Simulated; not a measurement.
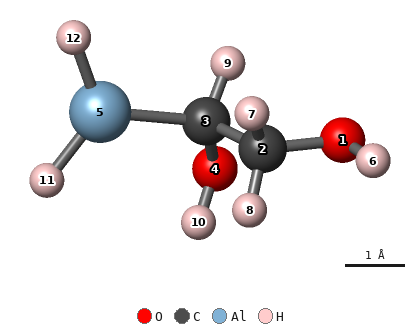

*The structure as given in the input (ball-and-stick view, seen at a tilt; atoms are numbered from 1 in the order of the input). Sticks mark near contacts.*

Bond lengths as drawn: Al–C 1.94 Å, Al–H 1.50 Å, C–C 1.57 Å, C–H 1.11 to 1.12 Å, C–O 1.46 to 1.47 Å and H–O 1.02 Å.

# Run report: C$_{2}$H$_{7}$AlO$_{2}$, molecular dynamics (part 1 of 3)

- system: C$_{2}$H$_{7}$AlO$_{2}$
- method: RKS PBE0/STO-3G

It belongs to a series of runs on one base structure; here: dynamics from the start. Figures and captions count atoms from 1; the log counts them from 0 in places.

## Log
```
Engine: dft, aarch64-unknown-linux-gnu
Functional definition: PBE0
  parameter a = 0.25
  parameter kappa = 0.804
  parameter beta = 0.06672455060314922
  exchange = (1 - a)*pbe_x(kappa = kappa, mu = beta*pi^2/3) + a*exact_x
  correlation = pbe_c(beta = beta)
527 factors; integrals over basis functions are off by at most 1.8e-5 eV
mean field evaluation 1: about -12703.8131 eV, gradient 2.7e1 eV
mean field evaluation 2: about -12704.1329 eV, gradient 2.7e1 eV
mean field evaluation 4: about -12706.1846 eV, gradient 6.5e-1 eV
mean field evaluation 8: about -12706.1565 eV, gradient 1.9e-2 eV
mean field -12706.15651278 eV, -466.9426393025 hartree, gradient 1.1e-5 eV, S^2 0.000000; 0 other end points of the search recorded, 0 dependent functions left out
the calculation of the forces begins
reference -12706.15653061 eV, -466.9426399578 hartree; 24, 24 occupied and 12, 12 virtual orbitals, 527 factors
md step     0: t =     0.00 fs  T =   500.0 K  F+E_penalty+E_count = -12706.15651278 eV  E_kin = 0.646300 eV  conserved = -12705.51021279 eV  (22 SCF iters)
these checks for a lower state are left out or cut short: starts, cluster_reference, orbital_swaps, neighbouring_geometries, increment
527 factors; integrals over basis functions are off by at most 1.8e-5 eV
mean field evaluation 16: about -12706.1703 eV, gradient 2.2e-3 eV
mean field -12706.13951204 eV, -466.9420145366 hartree, gradient 6.9e-6 eV, S^2 0.000000; 0 other end points of the search recorded, 0 dependent functions left out
the calculation of the forces begins
reference -12706.13952987 eV, -466.9420151921 hartree; 24, 24 occupied and 12, 12 virtual orbitals, 527 factors
md step     1: t =     0.50 fs  T =   487.1 K  F+E_penalty+E_count = -12706.13951204 eV  E_kin = 0.629680 eV  conserved = -12705.50983209 eV  (27 SCF iters)
[... from here on the SCF iterations and repeated set-up lines of each step are left out, up to the last step ...]
md step     2: t =     1.00 fs  T =   452.7 K  F+E_penalty+E_count = -12706.09424644 eV  E_kin = 0.585223 eV  conserved = -12705.50902349 eV  (27 SCF iters)
md step     3: t =     1.50 fs  T =   406.2 K  F+E_penalty+E_count = -12706.03316772 eV  E_kin = 0.525071 eV  conserved = -12705.50809657 eV  (27 SCF iters)
md step     4: t =     2.00 fs  T =   358.6 K  F+E_penalty+E_count = -12705.97080119 eV  E_kin = 0.463483 eV  conserved = -12705.50731839 eV  (27 SCF iters)
md step     5: t =     2.50 fs  T =   319.2 K  F+E_penalty+E_count = -12705.91945440 eV  E_kin = 0.412589 eV  conserved = -12705.50686510 eV  (27 SCF iters)
md step     6: t =     3.00 fs  T =   293.6 K  F+E_penalty+E_count = -12705.88633665 eV  E_kin = 0.379527 eV  conserved = -12705.50680980 eV  (27 SCF iters)
md step     7: t =     3.50 fs  T =   282.5 K  F+E_penalty+E_count = -12705.87232806 eV  E_kin = 0.365195 eV  conserved = -12705.50713257 eV  (27 SCF iters)
md step     8: t =     4.00 fs  T =   282.1 K  F+E_penalty+E_count = -12705.87232112 eV  E_kin = 0.364596 eV  conserved = -12705.50772534 eV  (27 SCF iters)
md step     9: t =     4.50 fs  T =   285.2 K  F+E_penalty+E_count = -12705.87701075 eV  E_kin = 0.368605 eV  conserved = -12705.50840572 eV  (27 SCF iters)
md step    10: t =     5.00 fs  T =   283.9 K  F+E_penalty+E_count = -12705.87589295 eV  E_kin = 0.366952 eV  conserved = -12705.50894048 eV  (27 SCF iters)
md step    11: t =     5.50 fs  T =   272.2 K  F+E_penalty+E_count = -12705.86099439 eV  E_kin = 0.351891 eV  conserved = -12705.50910291 eV  (27 SCF iters)
md step    12: t =     6.00 fs  T =   248.8 K  F+E_penalty+E_count = -12705.83039415 eV  E_kin = 0.321637 eV  conserved = -12705.50875668 eV  (27 SCF iters)
md step    13: t =     6.50 fs  T =   218.3 K  F+E_penalty+E_count = -12705.79015826 eV  E_kin = 0.282197 eV  conserved = -12705.50796159 eV  (27 SCF iters)
md step    14: t =     7.00 fs  T =   190.4 K  F+E_penalty+E_count = -12705.75314798 eV  E_kin = 0.246111 eV  conserved = -12705.50703682 eV  (27 SCF iters)
md step    15: t =     7.50 fs  T =   176.0 K  F+E_penalty+E_count = -12705.73394891 eV  E_kin = 0.227492 eV  conserved = -12705.50645688 eV  (27 SCF iters)
md step    16: t =     8.00 fs  T =   181.7 K  F+E_penalty+E_count = -12705.74151017 eV  E_kin = 0.234910 eV  conserved = -12705.50660013 eV  (23 SCF iters)
md step    17: t =     8.50 fs  T =   205.9 K  F+E_penalty+E_count = -12705.77362093 eV  E_kin = 0.266192 eV  conserved = -12705.50742849 eV  (27 SCF iters)
md step    18: t =     9.00 fs  T =   239.1 K  F+E_penalty+E_count = -12705.81756865 eV  E_kin = 0.309084 eV  conserved = -12705.50848454 eV  (27 SCF iters)
md step    19: t =     9.50 fs  T =   269.0 K  F+E_penalty+E_count = -12705.85696083 eV  E_kin = 0.347733 eV  conserved = -12705.50922795 eV  (27 SCF iters)
md step    20: t =    10.00 fs  T =   286.6 K  F+E_penalty+E_count = -12705.87988267 eV  E_kin = 0.370498 eV  conserved = -12705.50938460 eV  (27 SCF iters)
md step    21: t =    10.50 fs  T =   289.5 K  F+E_penalty+E_count = -12705.88325441 eV  E_kin = 0.374227 eV  conserved = -12705.50902751 eV  (27 SCF iters)
md step    22: t =    11.00 fs  T =   281.3 K  F+E_penalty+E_count = -12705.87200315 eV  E_kin = 0.363577 eV  conserved = -12705.50842579 eV  (27 SCF iters)
md step    23: t =    11.50 fs  T =   268.6 K  F+E_penalty+E_count = -12705.85509637 eV  E_kin = 0.347237 eV  conserved = -12705.50785910 eV  (27 SCF iters)
md step    24: t =    12.00 fs  T =   258.2 K  F+E_penalty+E_count = -12705.84122294 eV  E_kin = 0.333715 eV  conserved = -12705.50750800 eV  (27 SCF iters)
md step    25: t =    12.50 fs  T =   254.1 K  F+E_penalty+E_count = -12705.83587693 eV  E_kin = 0.328446 eV  conserved = -12705.50743121 eV  (27 SCF iters)
md step    26: t =    13.00 fs  T =   257.4 K  F+E_penalty+E_count = -12705.84032859 eV  E_kin = 0.332741 eV  conserved = -12705.50758755 eV  (27 SCF iters)
md step    27: t =    13.50 fs  T =   266.4 K  F+E_penalty+E_count = -12705.85218052 eV  E_kin = 0.344303 eV  conserved = -12705.50787722 eV  (27 SCF iters)
md step    28: t =    14.00 fs  T =   277.5 K  F+E_penalty+E_count = -12705.86684973 eV  E_kin = 0.358640 eV  conserved = -12705.50820956 eV  (27 SCF iters)
md step    29: t =    14.50 fs  T =   286.7 K  F+E_penalty+E_count = -12705.87911771 eV  E_kin = 0.370601 eV  conserved = -12705.50851625 eV  (27 SCF iters)
md step    30: t =    15.00 fs  T =   290.5 K  F+E_penalty+E_count = -12705.88422648 eV  E_kin = 0.375456 eV  conserved = -12705.50877036 eV  (27 SCF iters)
md step    31: t =    15.50 fs  T =   285.9 K  F+E_penalty+E_count = -12705.87842978 eV  E_kin = 0.369497 eV  conserved = -12705.50893249 eV  (26 SCF iters)
md step    32: t =    16.00 fs  T =   271.4 K  F+E_penalty+E_count = -12705.85971173 eV  E_kin = 0.350812 eV  conserved = -12705.50890016 eV  (26 SCF iters)
md step    33: t =    16.50 fs  T =   248.2 K  F+E_penalty+E_count = -12705.82931453 eV  E_kin = 0.320766 eV  conserved = -12705.50854871 eV  (26 SCF iters)
md step    34: t =    17.00 fs  T =   220.9 K  F+E_penalty+E_count = -12705.79336946 eV  E_kin = 0.285477 eV  conserved = -12705.50789270 eV  (23 SCF iters)
md step    35: t =    17.50 fs  T =   197.4 K  F+E_penalty+E_count = -12705.76234802 eV  E_kin = 0.255138 eV  conserved = -12705.50720994 eV  (26 SCF iters)
md step    36: t =    18.00 fs  T =   185.5 K  F+E_penalty+E_count = -12705.74674756 eV  E_kin = 0.239831 eV  conserved = -12705.50691631 eV  (26 SCF iters)
md step    37: t =    18.50 fs  T =   188.6 K  F+E_penalty+E_count = -12705.75098267 eV  E_kin = 0.243757 eV  conserved = -12705.50722531 eV  (26 SCF iters)
md step    38: t =    19.00 fs  T =   203.0 K  F+E_penalty+E_count = -12705.77030025 eV  E_kin = 0.262351 eV  conserved = -12705.50794901 eV  (26 SCF iters)
md step    39: t =    19.50 fs  T =   220.4 K  F+E_penalty+E_count = -12705.79351591 eV  E_kin = 0.284850 eV  conserved = -12705.50866609 eV  (26 SCF iters)
md step    40: t =    20.00 fs  T =   232.2 K  F+E_penalty+E_count = -12705.80924229 eV  E_kin = 0.300189 eV  conserved = -12705.50905360 eV  (26 SCF iters)
md step    41: t =    20.50 fs  T =   233.5 K  F+E_penalty+E_count = -12705.81087529 eV  E_kin = 0.301828 eV  conserved = -12705.50904759 eV  (26 SCF iters)
md step    42: t =    21.00 fs  T =   223.6 K  F+E_penalty+E_count = -12705.79783975 eV  E_kin = 0.289067 eV  conserved = -12705.50877233 eV  (26 SCF iters)
md step    43: t =    21.50 fs  T =   205.5 K  F+E_penalty+E_count = -12705.77395274 eV  E_kin = 0.265569 eV  conserved = -12705.50838395 eV  (26 SCF iters)
md step    44: t =    22.00 fs  T =   183.4 K  F+E_penalty+E_count = -12705.74510637 eV  E_kin = 0.237127 eV  conserved = -12705.50797963 eV  (26 SCF iters)
md step    45: t =    22.50 fs  T =   162.5 K  F+E_penalty+E_count = -12705.71770446 eV  E_kin = 0.210111 eV  conserved = -12705.50759382 eV  (26 SCF iters)
md step    46: t =    23.00 fs  T =   147.5 K  F+E_penalty+E_count = -12705.69795106 eV  E_kin = 0.190692 eV  conserved = -12705.50725870 eV  (26 SCF iters)
md step    47: t =    23.50 fs  T =   142.4 K  F+E_penalty+E_count = -12705.69117073 eV  E_kin = 0.184110 eV  conserved = -12705.50706120 eV  (26 SCF iters)
md step    48: t =    24.00 fs  T =   149.5 K  F+E_penalty+E_count = -12705.70037016 eV  E_kin = 0.193232 eV  conserved = -12705.50713832 eV  (26 SCF iters)
md step    49: t =    24.50 fs  T =   167.6 K  F+E_penalty+E_count = -12705.72418231 eV  E_kin = 0.216598 eV  conserved = -12705.50758428 eV  (26 SCF iters)
md step    50: t =    25.00 fs  T =   191.3 K  F+E_penalty+E_count = -12705.75558624 eV  E_kin = 0.247259 eV  conserved = -12705.50832737 eV  (26 SCF iters)
md step    51: t =    25.50 fs  T =   212.1 K  F+E_penalty+E_count = -12705.78318211 eV  E_kin = 0.274096 eV  conserved = -12705.50908596 eV  (26 SCF iters)
md step    52: t =    26.00 fs  T =   221.3 K  F+E_penalty+E_count = -12705.79557672 eV  E_kin = 0.286101 eV  conserved = -12705.50947541 eV  (23 SCF iters)
md step    53: t =    26.50 fs  T =   215.1 K  F+E_penalty+E_count = -12705.78721361 eV  E_kin = 0.277991 eV  conserved = -12705.50922252 eV  (27 SCF iters)
md step    54: t =    27.00 fs  T =   196.5 K  F+E_penalty+E_count = -12705.76236585 eV  E_kin = 0.253990 eV  conserved = -12705.50837551 eV  (27 SCF iters)
md step    55: t =    27.50 fs  T =   175.5 K  F+E_penalty+E_count = -12705.73420868 eV  E_kin = 0.226855 eV  conserved = -12705.50735359 eV  (27 SCF iters)
md step    56: t =    28.00 fs  T =   163.8 K  F+E_penalty+E_count = -12705.71839596 eV  E_kin = 0.211667 eV  conserved = -12705.50672867 eV  (27 SCF iters)
md step    57: t =    28.50 fs  T =   168.4 K  F+E_penalty+E_count = -12705.72449304 eV  E_kin = 0.217656 eV  conserved = -12705.50683745 eV  (27 SCF iters)
md step    58: t =    29.00 fs  T =   188.3 K  F+E_penalty+E_count = -12705.75092918 eV  E_kin = 0.243377 eV  conserved = -12705.50755178 eV  (27 SCF iters)
md step    59: t =    29.50 fs  T =   215.3 K  F+E_penalty+E_count = -12705.78677346 eV  E_kin = 0.278345 eV  conserved = -12705.50842867 eV  (27 SCF iters)
md step    60: t =    30.00 fs  T =   239.2 K  F+E_penalty+E_count = -12705.81827409 eV  E_kin = 0.309220 eV  conserved = -12705.50905459 eV  (27 SCF iters)
md step    61: t =    30.50 fs  T =   252.2 K  F+E_penalty+E_count = -12705.83523487 eV  E_kin = 0.325987 eV  conserved = -12705.50924821 eV  (27 SCF iters)
md step    62: t =    31.00 fs  T =   251.5 K  F+E_penalty+E_count = -12705.83409722 eV  E_kin = 0.325064 eV  conserved = -12705.50903347 eV  (27 SCF iters)
md step    63: t =    31.50 fs  T =   239.3 K  F+E_penalty+E_count = -12705.81784974 eV  E_kin = 0.309321 eV  conserved = -12705.50852893 eV  (27 SCF iters)
md step    64: t =    32.00 fs  T =   221.5 K  F+E_penalty+E_count = -12705.79425887 eV  E_kin = 0.286370 eV  conserved = -12705.50788914 eV  (27 SCF iters)
md step    65: t =    32.50 fs  T =   205.8 K  F+E_penalty+E_count = -12705.77334210 eV  E_kin = 0.266039 eV  conserved = -12705.50730301 eV  (27 SCF iters)
md step    66: t =    33.00 fs  T =   199.0 K  F+E_penalty+E_count = -12705.76426695 eV  E_kin = 0.257291 eV  conserved = -12705.50697617 eV  (27 SCF iters)
md step    67: t =    33.50 fs  T =   205.0 K  F+E_penalty+E_count = -12705.77209181 eV  E_kin = 0.265039 eV  conserved = -12705.50705260 eV  (27 SCF iters)
md step    68: t =    34.00 fs  T =   222.8 K  F+E_penalty+E_count = -12705.79555394 eV  E_kin = 0.288026 eV  conserved = -12705.50752775 eV  (27 SCF iters)
md step    69: t =    34.50 fs  T =   246.8 K  F+E_penalty+E_count = -12705.82718705 eV  E_kin = 0.318954 eV  conserved = -12705.50823269 eV  (27 SCF iters)
md step    70: t =    35.00 fs  T =   268.5 K  F+E_penalty+E_count = -12705.85598055 eV  E_kin = 0.347074 eV  conserved = -12705.50890641 eV  (23 SCF iters)
md step    71: t =    35.50 fs  T =   280.2 K  F+E_penalty+E_count = -12705.87149161 eV  E_kin = 0.362197 eV  conserved = -12705.50929444 eV  (27 SCF iters)
md step    72: t =    36.00 fs  T =   277.5 K  F+E_penalty+E_count = -12705.86787439 eV  E_kin = 0.358651 eV  conserved = -12705.50922348 eV  (27 SCF iters)
md step    73: t =    36.50 fs  T =   261.4 K  F+E_penalty+E_count = -12705.84656807 eV  E_kin = 0.337903 eV  conserved = -12705.50866493 eV  (27 SCF iters)
md step    74: t =    37.00 fs  T =   238.9 K  F+E_penalty+E_count = -12705.81658251 eV  E_kin = 0.308782 eV  conserved = -12705.50780046 eV  (27 SCF iters)
md step    75: t =    37.50 fs  T =   220.1 K  F+E_penalty+E_count = -12705.79147215 eV  E_kin = 0.284450 eV  conserved = -12705.50702232 eV  (27 SCF iters)
md step    76: t =    38.00 fs  T =   213.9 K  F+E_penalty+E_count = -12705.78324626 eV  E_kin = 0.276488 eV  conserved = -12705.50675835 eV  (27 SCF iters)
md step    77: t =    38.50 fs  T =   223.4 K  F+E_penalty+E_count = -12705.79593861 eV  E_kin = 0.288756 eV  conserved = -12705.50718243 eV  (27 SCF iters)
md step    78: t =    39.00 fs  T =   243.7 K  F+E_penalty+E_count = -12705.82306988 eV  E_kin = 0.315010 eV  conserved = -12705.50805961 eV  (27 SCF iters)
md step    79: t =    39.50 fs  T =   264.8 K  F+E_penalty+E_count = -12705.85115642 eV  E_kin = 0.342247 eV  conserved = -12705.50890902 eV  (27 SCF iters)
md step    80: t =    40.00 fs  T =   276.6 K  F+E_penalty+E_count = -12705.86692353 eV  E_kin = 0.357596 eV  conserved = -12705.50932801 eV  (27 SCF iters)
md step    81: t =    40.50 fs  T =   274.1 K  F+E_penalty+E_count = -12705.86350861 eV  E_kin = 0.354316 eV  conserved = -12705.50919226 eV  (27 SCF iters)
md step    82: t =    41.00 fs  T =   258.3 K  F+E_penalty+E_count = -12705.84255794 eV  E_kin = 0.333913 eV  conserved = -12705.50864530 eV  (27 SCF iters)
md step    83: t =    41.50 fs  T =   235.4 K  F+E_penalty+E_count = -12705.81220896 eV  E_kin = 0.304244 eV  conserved = -12705.50796467 eV  (27 SCF iters)
md step    84: t =    42.00 fs  T =   213.1 K  F+E_penalty+E_count = -12705.78286306 eV  E_kin = 0.275442 eV  conserved = -12705.50742130 eV  (27 SCF iters)
md step    85: t =    42.50 fs  T =   197.9 K  F+E_penalty+E_count = -12705.76297350 eV  E_kin = 0.255804 eV  conserved = -12705.50716957 eV  (27 SCF iters)
md step    86: t =    43.00 fs  T =   192.9 K  F+E_penalty+E_count = -12705.75656409 eV  E_kin = 0.249352 eV  conserved = -12705.50721182 eV  (27 SCF iters)
md step    87: t =    43.50 fs  T =   197.8 K  F+E_penalty+E_count = -12705.76307949 eV  E_kin = 0.255635 eV  conserved = -12705.50744462 eV  (27 SCF iters)
md step    88: t =    44.00 fs  T =   209.8 K  F+E_penalty+E_count = -12705.77889653 eV  E_kin = 0.271148 eV  conserved = -12705.50774897 eV  (24 SCF iters)
md step    89: t =    44.50 fs  T =   225.2 K  F+E_penalty+E_count = -12705.79917723 eV  E_kin = 0.291129 eV  conserved = -12705.50804833 eV  (27 SCF iters)
md step    90: t =    45.00 fs  T =   240.5 K  F+E_penalty+E_count = -12705.81917488 eV  E_kin = 0.310874 eV  conserved = -12705.50830126 eV  (26 SCF iters)
md step    91: t =    45.50 fs  T =   252.6 K  F+E_penalty+E_count = -12705.83502542 eV  E_kin = 0.326566 eV  conserved = -12705.50845954 eV  (26 SCF iters)
md step    92: t =    46.00 fs  T =   260.0 K  F+E_penalty+E_count = -12705.84455171 eV  E_kin = 0.336097 eV  conserved = -12705.50845467 eV  (26 SCF iters)
md step    93: t =    46.50 fs  T =   263.0 K  F+E_penalty+E_count = -12705.84825681 eV  E_kin = 0.340018 eV  conserved = -12705.50823863 eV  (26 SCF iters)
md step    94: t =    47.00 fs  T =   264.6 K  F+E_penalty+E_count = -12705.84986971 eV  E_kin = 0.342001 eV  conserved = -12705.50786902 eV  (26 SCF iters)
md step    95: t =    47.50 fs  T =   269.0 K  F+E_penalty+E_count = -12705.85528662 eV  E_kin = 0.347741 eV  conserved = -12705.50754538 eV  (26 SCF iters)
md step    96: t =    48.00 fs  T =   280.0 K  F+E_penalty+E_count = -12705.86949656 eV  E_kin = 0.361986 eV  conserved = -12705.50751099 eV  (26 SCF iters)
md step    97: t =    48.50 fs  T =   298.0 K  F+E_penalty+E_count = -12705.89303096 eV  E_kin = 0.385184 eV  conserved = -12705.50784673 eV  (26 SCF iters)
md step    98: t =    49.00 fs  T =   319.1 K  F+E_penalty+E_count = -12705.92087475 eV  E_kin = 0.412516 eV  conserved = -12705.50835855 eV  (26 SCF iters)
md step    99: t =    49.50 fs  T =   337.8 K  F+E_penalty+E_count = -12705.94534192 eV  E_kin = 0.436621 eV  conserved = -12705.50872062 eV  (26 SCF iters)
md step   100: t =    50.00 fs  T =   349.7 K  F+E_penalty+E_count = -12705.96082852 eV  E_kin = 0.452075 eV  conserved = -12705.50875321 eV  (26 SCF iters)
md step   101: t =    50.50 fs  T =   354.3 K  F+E_penalty+E_count = -12705.96649236 eV  E_kin = 0.457942 eV  conserved = -12705.50855013 eV  (26 SCF iters)
md step   102: t =    51.00 fs  T =   353.3 K  F+E_penalty+E_count = -12705.96501671 eV  E_kin = 0.456672 eV  conserved = -12705.50834494 eV  (26 SCF iters)
md step   103: t =    51.50 fs  T =   348.9 K  F+E_penalty+E_count = -12705.95929704 eV  E_kin = 0.451013 eV  conserved = -12705.50828385 eV  (26 SCF iters)
md step   104: t =    52.00 fs  T =   341.9 K  F+E_penalty+E_count = -12705.95027201 eV  E_kin = 0.441940 eV  conserved = -12705.50833218 eV  (26 SCF iters)
md step   105: t =    52.50 fs  T =   331.9 K  F+E_penalty+E_count = -12705.93732732 eV  E_kin = 0.428968 eV  conserved = -12705.50835942 eV  (26 SCF iters)
md step   106: t =    53.00 fs  T =   318.6 K  F+E_penalty+E_count = -12705.92013993 eV  E_kin = 0.411861 eV  conserved = -12705.50827870 eV  (26 SCF iters)
md step   107: t =    53.50 fs  T =   303.1 K  F+E_penalty+E_count = -12705.89995550 eV  E_kin = 0.391843 eV  conserved = -12705.50811236 eV  (23 SCF iters)
md step   108: t =    54.00 fs  T =   287.3 K  F+E_penalty+E_count = -12705.87929048 eV  E_kin = 0.371331 eV  conserved = -12705.50795908 eV  (26 SCF iters)
md step   109: t =    54.50 fs  T =   272.8 K  F+E_penalty+E_count = -12705.86049658 eV  E_kin = 0.352581 eV  conserved = -12705.50791544 eV  (26 SCF iters)
md step   110: t =    55.00 fs  T =   260.2 K  F+E_penalty+E_count = -12705.84435112 eV  E_kin = 0.336345 eV  conserved = -12705.50800616 eV  (26 SCF iters)
md step   111: t =    55.50 fs  T =   248.8 K  F+E_penalty+E_count = -12705.82970121 eV  E_kin = 0.321538 eV  conserved = -12705.50816313 eV  (26 SCF iters)
md step   112: t =    56.00 fs  T =   236.9 K  F+E_penalty+E_count = -12705.81450948 eV  E_kin = 0.306255 eV  conserved = -12705.50825407 eV  (26 SCF iters)
md step   113: t =    56.50 fs  T =   224.1 K  F+E_penalty+E_count = -12705.79781952 eV  E_kin = 0.289656 eV  conserved = -12705.50816387 eV  (26 SCF iters)
md step   114: t =    57.00 fs  T =   211.6 K  F+E_penalty+E_count = -12705.78140415 eV  E_kin = 0.273514 eV  conserved = -12705.50789059 eV  (26 SCF iters)
md step   115: t =    57.50 fs  T =   202.8 K  F+E_penalty+E_count = -12705.76969222 eV  E_kin = 0.262109 eV  conserved = -12705.50758357 eV  (26 SCF iters)
md step   116: t =    58.00 fs  T =   201.2 K  F+E_penalty+E_count = -12705.76749189 eV  E_kin = 0.260035 eV  conserved = -12705.50745671 eV  (26 SCF iters)
md step   117: t =    58.50 fs  T =   208.3 K  F+E_penalty+E_count = -12705.77683524 eV  E_kin = 0.269218 eV  conserved = -12705.50761718 eV  (26 SCF iters)
md step   118: t =    59.00 fs  T =   222.4 K  F+E_penalty+E_count = -12705.79540879 eV  E_kin = 0.287438 eV  conserved = -12705.50797037 eV  (26 SCF iters)
```

Cost: the PBE0/STO-3G dynamics run behind this (12 atoms in its input) took 11 min (wall time) on one thread of Arm Neoverse V2, with a peak memory of 0.097 GiB. Command: `dft run input.yaml --threads 1 --pin off --max-ram 2048MiB --backend cpu --events-out ev --progress --plain --runs-dir out`. The host was shared, and the program was a development build.
